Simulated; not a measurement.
# K on W(100): change of the work function

Wanted: Δφ(θ) for K/W(100), starting from the hollow site.

Method: plane-wave DFT, PBE, built-in PAW, in the first sound run; inputs show where later runs differ.

## Step 1: The starting structure

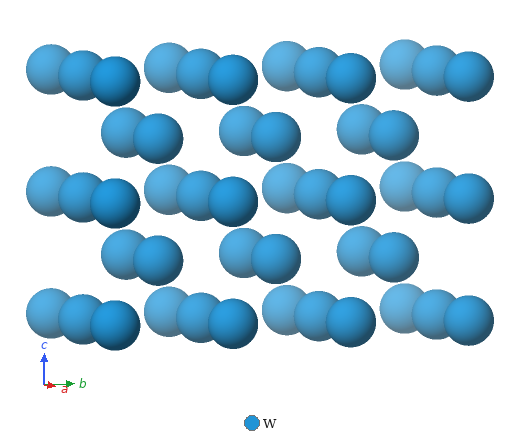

The cell as given, from the side, with the c axis up (tungsten blue). 2×3×1 cells are drawn. Some periodic images of atoms are drawn too.

The cell holds 5 atoms: 5 W. Its edges and angles: a = 3.160 Å, b = 3.160 Å, c = 24.320 Å, α = 90.0°, β = 90.0°, γ = 90.0°. Vacuum lies along c.

Structure file:

```cif
data_structure
_symmetry_space_group_name_H-M 'P 1'
_symmetry_Int_Tables_number 1
_cell_length_a 3.1600
_cell_length_b 3.1600
_cell_length_c 24.3200
_cell_angle_alpha 90.000
_cell_angle_beta 90.000
_cell_angle_gamma 90.000
_cell_volume 242.85
loop_
_atom_site_label
_atom_site_type_symbol
_atom_site_fract_x
_atom_site_fract_y
_atom_site_fract_z
_atom_site_occupancy
W1 W 0.00000 0.00000 0.37007 1
W2 W 0.50000 0.50000 0.43503 1
W3 W 0.00000 0.00000 0.50000 1
W4 W 0.50000 0.50000 0.56497 1
W5 W 0.00000 0.00000 0.62993 1
```

## Step 2: The clean slab

The bare slab comes first, as the zero from which every change is counted. The two lowest layers are held at bulk places and the upper ones relax. The dipole correction removes the false field that a one-sided slab makes across the periodic vacuum, so each face gets a flat vacuum level of its own.

File input.yaml:

```yaml
crystal:
  lattice:
    - [3.16, 0.0, 0.0]
    - [0.0, 3.16, 0.0]
    - [0.0, 0.0, 24.32]
  atoms:
    - { symbol: W, position: [0.0, 0.0, 0.3700657895] }
    - { symbol: W, position: [0.5, 0.5, 0.4350328947] }
    - { symbol: W, position: [0.0, 0.0, 0.5] }
    - { symbol: W, position: [0.5, 0.5, 0.5649671053] }
    - { symbol: W, position: [0.0, 0.0, 0.6299342105] }
kpoints:
  mp_grid: { grid: [10, 10, 1] }
hamiltonian:
  xc: pbe
scf:
  occupations: { method: fermi_dirac, width: 0.1 }
  convergence: { dr2_threshold: 1.0e-08 }
efield:
  axis: 3
  dipole_correction: true
  ramp_position: 0.97
  ramp_width: 0.06
relax:
  f_tol: 0.02
  max_steps: 60
  constraints: [{ sites: [0, 1] }]
output:
  write_potential: true
  write_density: true
  volumetric_format: npy
```

Launch:

```sh
$ dft run input.yaml --threads 4 --pin off --max-ram 12288MiB --backend cpu --events-out ev --progress --plain --runs-dir out
```

Numbers of over 12 decimals in the logs are rounded to 6 here.

What it wrote:

```text
Engine: dft, aarch64-unknown-linux-gnu
Pseudopotentials: kind: paw
Pseudopotential: W, paw, valence charge 14, recommended cutoff 420 eV (normal), W.paw
Functional definition: PBE
  parameter kappa = 0.804
  parameter beta = 0.066725
  exchange = pbe_x(kappa = kappa, mu = beta*pi^2/3)
  correlation = pbe_c(beta = beta)
Crystal: 5 atoms, lattice volume = 242.850 Å³
Basis set: ecut = 420 eV, 4785 PW (Γ), exchange–correlation on 48×48×360 points (8 copies of the dense FFT grid, shifted against one another)
Bands: 42, of which v1, the nominal top of the filled ones, is band 35 counted from 1 (34 counted from 0)
Symmetry: 8 space group operations
k-points: 21 of 100
Non-local potential: W, projectors of the file, l = 0: 3, l = 1: 2, l = 2: 2, l = 3: 1
PAW form: soft (Blöchl's): semilocal exchange-correlation on the pseudo side does not see the compensation charge
PAW one-centre angular grid: W, 590 points (default); XC on 64 Gauss nodes
Initial density: superposition of atomic densities (neutral atoms: chi_scale 0, normalization atom), corrected by the library's trained network
Initial wavefunctions: pseudopotential atomic-orbital guess
Functional: x = pbe(κ = 0.804, μ = 0.219515), c = pbe(β = 0.066725)
SCF iter   1: F=—  HF=-51918.943698 eV  |F-HF|=—  |Δ(HF+E_count)|=         —  Δρ=5.77e-3  dr2=2.38e-1  ethr=1.77e-3  p=0.000 e·Å  D=6.81e-15 V/Å  ΔV_dip=-0.00 eV  dr2_dipole=4.80e-8  V_vac-E_F(+/−)=4.36/4.36 eV  ⟨swp⟩=8.6  Hψ=4224  notcnv=0
efield: sawtooth ramp at fractional position 0.9700 (set: `efield.ramp_position`, or a place that a band, a saddle search or an elastic batch's reference lends), width 0.0600; the density the first Hamiltonian is built on has a dipole p = 0.000 e·Å; the dipole correction subtracts the counter field D = 6.81e-15 V/Å, which shifts the + side's vacuum level by -0.00 eV against the − side's; the planar-averaged density in the ramp window peaks in size at 1.3e-5 e/Å³
preconditioner: auto → LDOS  [metal: Δε(μ)=0.051 eV  Ē_g=4.216 eV  σ=0.100 eV  W_gap=0.13  n_scr=44 (ndim 8)  ℏωp=13.1 eV  f_vac=0.578  D(μ)=6.66/eV (n_scr^D=44)  β→1.0]
SCF iter   2: F=—  HF=-51918.927677 eV  |F-HF|=—  |Δ(HF+E_count)|=   1.60e-2  Δρ=4.23e-3  dr2=9.92e-2  ethr=3.40e-4  p=-0.000 e·Å  D=-4.49e-6 V/Å  ΔV_dip=0.00 eV  dr2_dipole=1.54e-7  V_vac-E_F(+/−)=4.27/4.27 eV  ⟨swp⟩=2.3  Hψ=1521  notcnv=0
SCF iter   3: F=—  HF=-51918.917963 eV  |F-HF|=—  |Δ(HF+E_count)|=   9.71e-3  Δρ=1.05e-3  dr2=7.66e-3  ethr=1.42e-4  p=-0.000 e·Å  D=-1.75e-6 V/Å  ΔV_dip=0.00 eV  dr2_dipole=1.25e-8  V_vac-E_F(+/−)=4.27/4.27 eV  ⟨swp⟩=2.0  Hψ=1340  notcnv=0
SCF iter   4: F=—  HF=-51918.918182 eV  |F-HF|=—  |Δ(HF+E_count)|=   2.18e-4  Δρ=3.29e-4  dr2=3.65e-4  ethr=1.09e-5  p=-0.000 e·Å  D=-2.82e-8 V/Å  ΔV_dip=0.00 eV  dr2_dipole=3.84e-10  V_vac-E_F(+/−)=4.25/4.25 eV  ⟨swp⟩=2.4  Hψ=1204  notcnv=0
SCF iter   5: F=—  HF=-51918.918262 eV  |F-HF|=—  |Δ(HF+E_count)|=   8.08e-5  Δρ=1.30e-4  dr2=2.94e-5  ethr=5.22e-7  p=-0.000 e·Å  D=-2.97e-7 V/Å  ΔV_dip=0.00 eV  dr2_dipole=3.48e-10  V_vac-E_F(+/−)=4.24/4.24 eV  ⟨swp⟩=3.0  Hψ=1372  notcnv=0
SCF iter   6: F=—  HF=-51918.918296 eV  |F-HF|=—  |Δ(HF+E_count)|=   3.34e-5  Δρ=4.90e-5  dr2=6.88e-6  ethr=4.21e-8  p=-0.000 e·Å  D=-2.04e-8 V/Å  ΔV_dip=0.00 eV  dr2_dipole=2.81e-12  V_vac-E_F(+/−)=4.24/4.24 eV  ⟨swp⟩=2.8  Hψ=1605  notcnv=0
SCF iter   7: F=—  HF=-51918.918591 eV  |F-HF|=—  |Δ(HF+E_count)|=   2.95e-4  Δρ=1.24e-5  dr2=3.01e-7  ethr=9.83e-9  p=0.000 e·Å  D=5.29e-8 V/Å  ΔV_dip=-0.00 eV  dr2_dipole=5.86e-12  V_vac-E_F(+/−)=4.24/4.24 eV  ⟨swp⟩=2.6  Hψ=1584  notcnv=0
SCF iter   8: F=—  HF=-51918.918592 eV  |F-HF|=—  |Δ(HF+E_count)|=   1.14e-6  Δρ=3.04e-6  dr2=3.21e-8  ethr=4.30e-10  p=0.000 e·Å  D=4.85e-8 V/Å  ΔV_dip=-0.00 eV  dr2_dipole=3.49e-14  V_vac-E_F(+/−)=4.24/4.24 eV  ⟨swp⟩=3.0  Hψ=1722  notcnv=0
SCF iter   9: F=-51918.918592 eV  HF=-51918.918592 eV  |F-HF|=9.36e-9  |Δ(HF+E_count)|=   8.29e-8  Δρ=9.99e-7  dr2=7.32e-9  ethr=1.43e-11  p=0.000 e·Å  D=6.39e-9 V/Å  ΔV_dip=-0.00 eV  dr2_dipole=2.63e-12  V_vac-E_F(+/−)=4.24/4.24 eV  ⟨swp⟩=11.3  Hψ=6762  notcnv=0
SCF 1 converged in 9 iterations: F = -51918.918592 eV  dr2 = 7.32e-9
  greatest PAW one-centre occupation: 1.000 electrons in one spin orbital (limit 2), on the W atom at site 4 (counted from 0), in its partial waves of l = 0
relax step   1: F+E_penalty+E_count = -51918.91859229 eV  Δ(F+E_penalty+E_count) = +0.000e0 eV  max|allowed force component| = 1.639e0 eV/Å  Δτ_max = 0.0000 Å  (9 SCF iters, accepted)
Initial density: handed on by an earlier stage of this run
Initial wavefunctions: those handed on with the density
SCF iter   1: F=—  HF=-51918.879997 eV  |F-HF|=—  |Δ(HF+E_count)|=         —  Δρ=1.51e-2  dr2=5.56e0  ethr=3.10e-3  p=-0.000 e·Å  D=-1.18e-7 V/Å  ΔV_dip=0.00 eV  dr2_dipole=1.66e0  V_vac-E_F(+/−)=4.29/4.29 eV  ⟨swp⟩=6.5  Hψ=2745  notcnv=0
efield: sawtooth ramp at fractional position 0.9700 (set: `efield.ramp_position`, or a place that a band, a saddle search or an elastic batch's reference lends), width 0.0600; the density the first Hamiltonian is built on has a dipole p = -0.000 e·Å; the dipole correction subtracts the counter field D = -1.18e-7 V/Å, which shifts the + side's vacuum level by +0.00 eV against the − side's; the planar-averaged density in the ramp window peaks in size at 1.6e-6 e/Å³
preconditioner: auto → LDOS  [metal: Δε(μ)=0.005 eV  Ē_g=4.376 eV  σ=0.100 eV  W_gap=0.01  n_scr=44 (ndim 8)  ℏωp=13.1 eV  f_vac=0.587  D(μ)=5.22/eV (n_scr^D=14)  β→1.0]
SCF iter   2: F=—  HF=-51918.741159 eV  |F-HF|=—  |Δ(HF+E_count)|=   1.39e-1  Δρ=5.15e-3  dr2=4.53e-1  ethr=3.10e-3  p=0.010 e·Å  D=7.19e-3 V/Å  ΔV_dip=-0.17 eV  dr2_dipole=4.88e-2  V_vac-E_F(+/−)=4.03/4.20 eV  ⟨swp⟩=2.5  Hψ=1370  notcnv=0
SCF iter   3: F=—  HF=-51918.718245 eV  |F-HF|=—  |Δ(HF+E_count)|=   2.29e-2  Δρ=2.20e-3  dr2=7.77e-2  ethr=6.46e-4  p=0.001 e·Å  D=8.05e-4 V/Å  ΔV_dip=-0.02 eV  dr2_dipole=3.64e-3  V_vac-E_F(+/−)=4.21/4.23 eV  ⟨swp⟩=2.6  Hψ=1355  notcnv=0
SCF iter   4: F=—  HF=-51918.711395 eV  |F-HF|=—  |Δ(HF+E_count)|=   6.85e-3  Δρ=4.65e-4  dr2=2.81e-3  ethr=1.11e-4  p=0.004 e·Å  D=2.81e-3 V/Å  ΔV_dip=-0.07 eV  dr2_dipole=7.59e-4  V_vac-E_F(+/−)=4.16/4.23 eV  ⟨swp⟩=2.4  Hψ=1325  notcnv=0
SCF iter   5: F=—  HF=-51918.711062 eV  |F-HF|=—  |Δ(HF+E_count)|=   3.34e-4  Δρ=1.40e-4  dr2=1.27e-4  ethr=4.02e-6  p=0.004 e·Å  D=2.99e-3 V/Å  ΔV_dip=-0.07 eV  dr2_dipole=1.78e-6  V_vac-E_F(+/−)=4.16/4.23 eV  ⟨swp⟩=2.5  Hψ=1445  notcnv=0
[...]
SCF iter   5: F=—  HF=-51919.038291 eV  |F-HF|=—  |Δ(HF+E_count)|=   1.21e-4  Δρ=1.03e-4  dr2=4.71e-5  ethr=3.83e-6  p=0.006 e·Å  D=4.72e-3 V/Å  ΔV_dip=-0.11 eV  dr2_dipole=1.69e-6  V_vac-E_F(+/−)=4.14/4.25 eV  ⟨swp⟩=2.1  Hψ=1332  notcnv=0
SCF iter   6: F=—  HF=-51919.038293 eV  |F-HF|=—  |Δ(HF+E_count)|=   1.57e-6  Δρ=3.72e-5  dr2=7.12e-6  ethr=6.73e-8  p=0.006 e·Å  D=4.64e-3 V/Å  ΔV_dip=-0.11 eV  dr2_dipole=2.85e-7  V_vac-E_F(+/−)=4.14/4.25 eV  ⟨swp⟩=2.9  Hψ=1694  notcnv=0
SCF iter   7: F=—  HF=-51919.038588 eV  |F-HF|=—  |Δ(HF+E_count)|=   2.96e-4  Δρ=1.66e-5  dr2=1.81e-6  ethr=1.02e-8  p=0.006 e·Å  D=4.57e-3 V/Å  ΔV_dip=-0.11 eV  dr2_dipole=1.37e-7  V_vac-E_F(+/−)=4.14/4.25 eV  ⟨swp⟩=2.2  Hψ=1214  notcnv=0
SCF iter   8: F=—  HF=-51919.038589 eV  |F-HF|=—  |Δ(HF+E_count)|=   2.16e-7  Δρ=4.09e-6  dr2=4.58e-8  ethr=2.59e-9  p=0.006 e·Å  D=4.55e-3 V/Å  ΔV_dip=-0.11 eV  dr2_dipole=3.86e-10  V_vac-E_F(+/−)=4.14/4.25 eV  ⟨swp⟩=2.0  Hψ=1163  notcnv=0
SCF iter   9: F=—  HF=-51919.038589 eV  |F-HF|=—  |Δ(HF+E_count)|=   8.69e-8  Δρ=1.79e-6  dr2=1.89e-8  ethr=1.43e-11  p=0.006 e·Å  D=4.55e-3 V/Å  ΔV_dip=-0.11 eV  dr2_dipole=9.83e-10  V_vac-E_F(+/−)=4.14/4.25 eV  ⟨swp⟩=12.2  Hψ=7250  notcnv=0
SCF iter  10: F=-51919.038589 eV  HF=-51919.038589 eV  |F-HF|=4.23e-9  |Δ(HF+E_count)|=   1.30e-8  Δρ=5.99e-7  dr2=1.70e-9  ethr=1.43e-11  p=0.006 e·Å  D=4.55e-3 V/Å  ΔV_dip=-0.11 eV  dr2_dipole=1.00e-10  V_vac-E_F(+/−)=4.14/4.25 eV  ⟨swp⟩=10.8  Hψ=6273  notcnv=0
SCF 3 converged in 10 iterations: F = -51919.038589 eV  dr2 = 1.70e-9
  greatest PAW one-centre occupation: 1.000 electrons in one spin orbital (limit 2), on the W atom at site 0 (counted from 0), in its partial waves of l = 0
relax step   3: F+E_penalty+E_count = -51919.03858875 eV  Δ(F+E_penalty+E_count) = -1.200e-1 eV  max|allowed force component| = 1.109e-1 eV/Å  Δτ_max = 0.0949 Å  (10 SCF iters, accepted)
SCF iter   1: F=—  HF=-51919.039369 eV  |F-HF|=—  |Δ(HF+E_count)|=         —  Δρ=7.19e-4  dr2=1.77e-2  ethr=2.06e-4  p=0.006 e·Å  D=4.55e-3 V/Å  ΔV_dip=-0.11 eV  dr2_dipole=6.02e-3  V_vac-E_F(+/−)=4.13/4.25 eV  ⟨swp⟩=1.9  Hψ=1348  notcnv=0
efield: sawtooth ramp at fractional position 0.9700 (set: `efield.ramp_position`, or a place that a band, a saddle search or an elastic batch's reference lends), width 0.0600; the density the first Hamiltonian is built on has a dipole p = 0.006 e·Å; the dipole correction subtracts the counter field D = 4.55e-3 V/Å, which shifts the + side's vacuum level by -0.11 eV against the − side's; the planar-averaged density in the ramp window peaks in size at 2.0e-6 e/Å³
preconditioner: auto → LDOS  [metal: Δε(μ)=0.027 eV  Ē_g=4.265 eV  σ=0.100 eV  W_gap=0.07  n_scr=44 (ndim 8)  ℏωp=13.1 eV  f_vac=0.582  D(μ)=6.19/eV (n_scr^D=44)  β→1.0]
SCF iter   2: F=—  HF=-51919.039121 eV  |F-HF|=—  |Δ(HF+E_count)|=   2.48e-4  Δρ=1.91e-4  dr2=2.85e-4  ethr=2.53e-5  p=0.006 e·Å  D=4.61e-3 V/Å  ΔV_dip=-0.11 eV  dr2_dipole=1.17e-5  V_vac-E_F(+/−)=4.14/4.25 eV  ⟨swp⟩=1.2  Hψ=1060  notcnv=0
SCF iter   3: F=—  HF=-51919.039084 eV  |F-HF|=—  |Δ(HF+E_count)|=   3.65e-5  Δρ=1.47e-4  dr2=2.39e-4  ethr=4.07e-7  p=0.006 e·Å  D=4.64e-3 V/Å  ΔV_dip=-0.11 eV  dr2_dipole=1.45e-6  V_vac-E_F(+/−)=4.14/4.25 eV  ⟨swp⟩=3.4  Hψ=1818  notcnv=0
SCF iter   4: F=—  HF=-51919.039064 eV  |F-HF|=—  |Δ(HF+E_count)|=   2.00e-5  Δρ=1.73e-5  dr2=1.82e-6  ethr=3.42e-7  p=0.006 e·Å  D=4.58e-3 V/Å  ΔV_dip=-0.11 eV  dr2_dipole=6.73e-8  V_vac-E_F(+/−)=4.14/4.25 eV  ⟨swp⟩=2.0  Hψ=1140  notcnv=0
SCF iter   5: F=—  HF=-51919.039341 eV  |F-HF|=—  |Δ(HF+E_count)|=   2.76e-4  Δρ=5.75e-6  dr2=1.23e-7  ethr=2.59e-9  p=0.006 e·Å  D=4.55e-3 V/Å  ΔV_dip=-0.11 eV  dr2_dipole=8.20e-9  V_vac-E_F(+/−)=4.14/4.25 eV  ⟨swp⟩=3.0  Hψ=1642  notcnv=0
SCF iter   6: F=—  HF=-51919.039341 eV  |F-HF|=—  |Δ(HF+E_count)|=   2.08e-7  Δρ=2.11e-6  dr2=5.19e-8  ethr=1.43e-11  p=0.006 e·Å  D=4.52e-3 V/Å  ΔV_dip=-0.11 eV  dr2_dipole=1.63e-8  V_vac-E_F(+/−)=4.14/4.25 eV  ⟨swp⟩=12.2  Hψ=7432  notcnv=0
SCF iter   7: F=-51919.039341 eV  HF=-51919.039341 eV  |F-HF|=8.86e-9  |Δ(HF+E_count)|=   6.29e-9  Δρ=8.71e-7  dr2=3.26e-9  ethr=1.43e-11  p=0.006 e·Å  D=4.51e-3 V/Å  ΔV_dip=-0.11 eV  dr2_dipole=1.77e-10  V_vac-E_F(+/−)=4.14/4.25 eV  ⟨swp⟩=9.3  Hψ=6768  notcnv=0
SCF 4 converged in 7 iterations: F = -51919.039341 eV  dr2 = 3.26e-9
relax step   4: F+E_penalty+E_count = -51919.03934085 eV  Δ(F+E_penalty+E_count) = -7.521e-4 eV  max|allowed force component| = 1.137e-2 eV/Å  Δτ_max = 0.0081 Å  (7 SCF iters, accepted)
NSCF: frozen V_eff on 21 k-points
the band table was solved once a step of the walk had ended and its energy, with any forces and stress, was formed, with the checks that follow a solve (4289 applications of the Hamiltonian). They found nothing against the state; the energy, forces and stress were not computed again (output.eigenvalues in the input reference)
WARN: The output density's exchange-correlation potential varies sharply where the density is thin. Do not read a vacuum level from v_tot or v_xc, or from such a field of the output density. On a cell that repeats whose density bears no net charge and no dipole along the vacuum's axis use v_es (v_loc + v_h of the components); under efield.dipole_correction with no amplitude use v_es + v_field, which holds any externa [...]
SCF converged after 7 iterations
Free energy (F): -51919.039341 eV
Harris-Foulkes:  -51919.039341 eV  (|F-HF|=8.86e-9)
Internal energy: -51918.842746 eV  (E = F + TS)
E sigma→0 (E₀):  -51918.941043 eV
Entropy (-TS):   -0.196595 eV (-39.319 meV/atom)
Fermi energy:    4.620243 eV
Dipole field:    D = 0.004493 V/Å  (p = 0.006030 e·Å, saw-weighted, corrected)
Work function:   Φ+ = 4.1402 eV   Φ− = 4.2494 eV
Levels:          The Fermi level and band energies are counted from a zero that moves with the ramp; work functions are not
--- Per-component energies (eV) ---
  E_band       = -1645.525445
  E_kinetic    = 2239.554233
  E_local      = -86120.570797  (includes V_loc(G=0)·N_el)
  E_nonlocal   = 8.038723
  E_hartree    = 42018.601418
  E_xc         = -1327.547464
  E_vxc        = -1184.523890  (∫ρ·V_xc dr)
  E_paw        = -42812.973405  (= ΣΔE_a)
  E_vpaw       = -625.236123  (= ΣTr[D̂ρ^β])
  E_aug_tail   = -0.000292  (compensation charges beyond the density's cutoff)
  E_efield     = 0.000014  (sawtooth field / dipole correction)
  E_vefield    = 0.002352  (∫n·V_field dr)
  E_ewald      = 34076.054825
  E_smearing   = -0.196595  (= −TS)
  E_closure    = 0.000000  (closes the sum)
  Σ components = -51919.039341   (vs F -51919.039341, Δ=0.00e0)
--- Forces (eV/Å), atoms counted from 1 ---
  atom   1  W      0.00000000    -0.00000000     1.20959450
  atom   2  W     -0.00000000    -0.00000000    -1.22296267
  atom   3  W      0.00000000     0.00000000     0.00014571
  atom   4  W      0.00000000    -0.00000000     0.01137142
  atom   5  W      0.00000000    -0.00000000     0.00182161
  max |Σ_I F_I| component: 2.94e-5 eV/Å
--- Band table (eV; the first three rows and the last of 21) ---
  k-point 0: bands = [... 31 lower, 3.9705, 3.9705, 4.2691, 4.4037, 4.5664, 4.7148, 4.7280, 4.7280, ... 3 higher]
  k-point 1: bands = [... 31 lower, 3.9594, 4.0699, 4.0781, 4.2619, 4.4865, 4.7449, 5.3699, 5.3799, ... 3 higher]
  k-point 2: bands = [... 31 lower, 3.7211, 3.7457, 3.8845, 3.9815, 5.0012, 5.2755, 5.4385, 5.6903, ... 3 higher]
  k-point 20: bands = [... 31 lower, 3.6825, 3.6825, 6.3997, 6.3997, 6.4530, 6.5928, 7.0133, 7.0133, ... 3 higher]
--- Relaxed structure (4 steps of the walk, 3 accepted, 0 SCFs on fresh bases) ---
  F+E_penalty+E_count = -51919.03934085 eV   max|allowed force component| = 1.137e-2 eV/Å
  atoms:
    - { symbol: W, position: [0.0, 0.0, 0.3700657895] }
    - { symbol: W, position: [0.500000, 0.500000, 0.435033] }
    - { symbol: W, position: [-1.881749432183087e-19, 0, 0.499874] }
    - { symbol: W, position: [0.500000, 0.500000, 0.567443] }
    - { symbol: W, position: [-5.786327798059582e-18, 0, 0.626065] }
```

The job ended after 18 s (4 threads of Arm Neoverse V2, shared host; peak memory 0.62 GiB).

Step by step:

```
step  energy less that of the first step (eV)  largest force component (eV/Å)
   1                                   0.0000                          1.6387
   2                                   0.2072                          2.8808
   3                                  -0.1200                          0.1109
   4                                  -0.1207                          0.0114
```

Relaxation step 2 was tried and not accepted.

The run keeps the 8 symmetry operations that it works with, so distortions that break them were not tested.

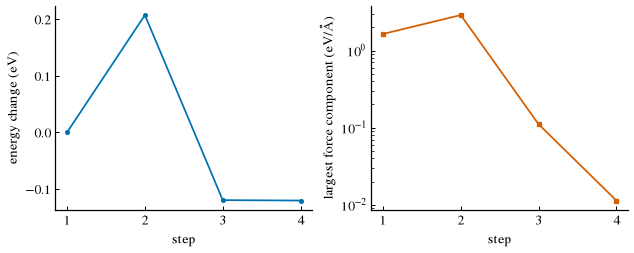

Energy and largest force along the relaxation.

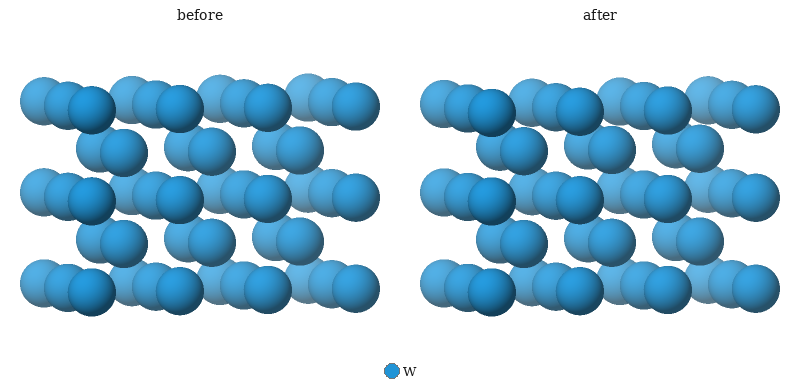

The structure before and after the relaxation, drawn at the same scale.

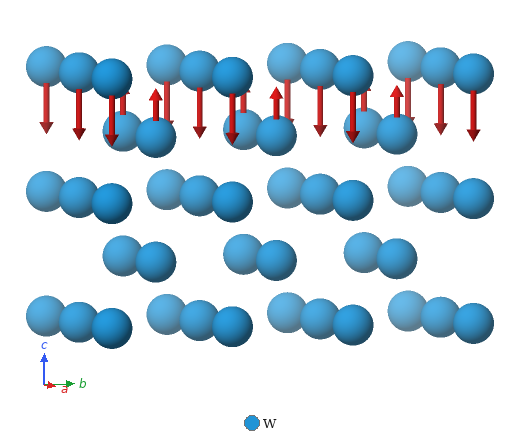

Displacements in the relaxation, exaggerated; the longest in the cell stands for 0.09 Å. 2×3×1 cells are drawn. Some periodic images of atoms are drawn too.

The atoms that moved most (Å):

```
atom     dx     dy      dz  length
  W5  0.000  0.000  -0.094   0.094
  W4  0.000  0.000   0.060   0.060
```

The relaxed structure:

```xyz
5
Lattice="3.1600 0.0000 0.0000 0.0000 3.1600 0.0000 0.0000 0.0000 24.3200" Properties=species:S:1:pos:R:3
W     0.0000    0.0000    9.0000
W     1.5800    1.5800   10.5800
W     0.0000    0.0000   12.1569
W     1.5800    1.5800   13.8002
W     0.0000    0.0000   15.2259
```

Numbers from this step:

| Quantity | Value |
| --- | --- |
| energy at zero smearing | -51918.9410 eV |
| work function, upper face | 4.140 eV |
| work function, lower face | 4.249 eV |
| dipole along the normal | 0.006030 e·Å |
| step between the vacuum levels | -0.1093 eV |

[end of part 1 of 6]

[Logs are printed without paths, hosts, clocks, repeated set-up lines and the standing remarks that a program may print on its own settings, such as how far it seeks lower states.]

[Hosts, paths, dates, database ids (printed as entryN), source tags and the programs' standing remarks are cut or masked in the printed files.]

[Maps of the electrostatic potential energy from the program leave out the sawtooth potential of an applied field or a dipole correction, so their vacuum need not be flat; planar profiles and work functions include it.]
